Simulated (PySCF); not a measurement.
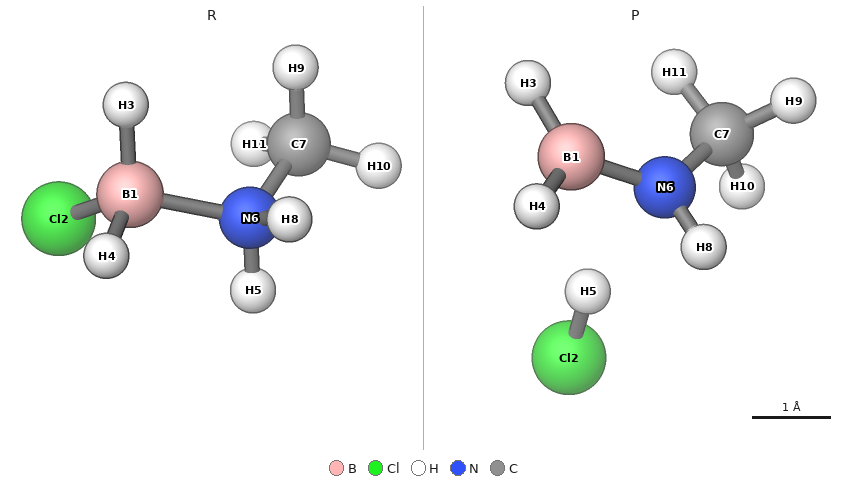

Reactant (R) and product (P) of one elementary step of CH$_{7}$BClN. Style: ball-and-stick. Shown from a free direction.

Stationary points at PBE0-D4/def2-TZVP, single-point energies with CCSD(T)/CBS, B3LYP-D4, PBE0-D4, BHLYP-D4, CCSD(T), PBE-D4 (def2-TZVPP where no basis is named; PySCF 2.14.0). The energies are electronic, without zero-point or thermal terms, and both ends are the minima reached downhill from the saddle, with any fragments still in contact. CCSD(T)/CBS stands for a frozen-core estimate: MP2 correlation extrapolated from def2-TZVPP and def2-QZVPP, CCSD(T) minus MP2 from the smaller set.

R:
```xyz
11

B    -0.9542   -0.9335    0.1404
Cl    0.1308   -2.3143   -0.4678
H    -1.6465   -0.4814   -0.7373
H    -1.5414   -1.2481    1.1454
H     0.7246   -0.1602    1.2354
N     0.0645    0.2444    0.5747
C     0.7971    0.8808   -0.5336
H    -0.4745    0.9401    1.0841
H     0.0711    1.3201   -1.2149
H     1.4803    1.6472   -0.1661
H     1.3484    0.1048   -1.0602
```

P:
```xyz
11

B    -1.4400   -0.4137   -0.0220
Cl    1.7987   -2.1446    1.0230
H    -1.5922   -0.7056   -1.1721
H    -2.1774   -0.7847    0.8427
H     0.8089   -1.3607    0.7356
N    -0.3444    0.3669    0.3298
C     0.6108    0.9776   -0.5736
H    -0.2409    0.6613    1.2904
H     0.5008    2.0654   -0.5885
H     1.6384    0.7398   -0.2852
H     0.4371    0.5983   -1.5799
```

What is the transition state like, and how high is the barrier?

Counted by bonded pieces, R holds CH₇BClN and P holds CH₆BN + HCl. From R over the saddle to P, a bond forms: Cl2–H5 (2.81 → 1.53 → 1.29 Å). Bonds break: B1–Cl2 (1.86 → 2.56 → 3.82 Å), H5–N6 (1.02 → 1.32 → 2.12 Å). The saddle has one imaginary mode, 1011i cm⁻¹. With CCSD(T)/CBS the barrier is 34.0 kcal/mol from R and 16.9 kcal/mol from P, and P lies 17.1 kcal/mol above R.

```csv
level,barrier from R (kcal/mol),barrier from P (kcal/mol),P less R (kcal/mol)
CCSD(T)/CBS,34.0,16.9,17.1
B3LYP-D4,30.2,16.6,13.6
PBE0-D4,32.2,14.2,18.0
BHLYP-D4,33.5,18.2,15.4
CCSD(T),34.4,18.2,16.2
PBE-D4,29.0,12.9,16.1
```

Against CCSD(T)/CBS, CCSD(T) comes closest on the barrier from R (+0.4 kcal/mol) and PBE-D4 misses most (−5.0 kcal/mol).

Saddle geometry:

```xyz
11

B    -1.1374   -0.6464    0.1129
Cl    0.6605   -2.4076    0.5703
H    -1.3246   -0.8808   -1.0378
H    -1.8980   -0.9339    0.9801
H     0.5964   -0.8792    0.6518
N    -0.0258    0.2672    0.4549
C     0.6698    1.0430   -0.5676
H    -0.0995    0.7433    1.3442
H     0.0729    1.8946   -0.9007
H     1.6250    1.4048   -0.1854
H     0.8608    0.3951   -1.4226
```

The saddle point in the same view, with dashed sticks for the bonds that form or break:

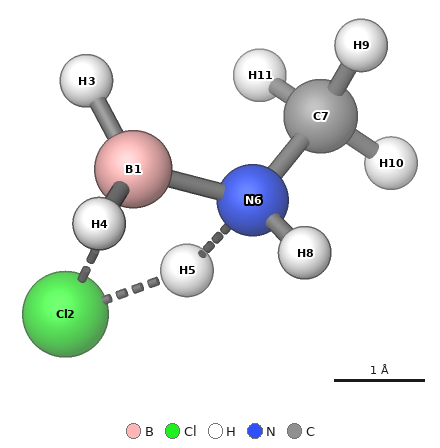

Wall time of the runs with 11 atoms in the input, where recorded: BHLYP-D4/def2-TZVPP (3 runs), 13 to 14 s each; PBE0-D4/def2-TZVPP (3 runs), 14 to 15 s each; B3LYP-D4/def2-TZVPP (3 runs), 15 s each; PBE-D4/def2-TZVPP (3 runs), 15 to 16 s each; PBE0-D4/def2-TZVP vibrational analysis (3 runs), 5.3 to 5.7 min each; CCSD(T)/def2-TZVPP (3 runs), 12 to 13 min each. They ran on 4 threads of Arm Neoverse V2. Each time covers all that its run computed. The hosts were shared with other jobs, which can slow a run.
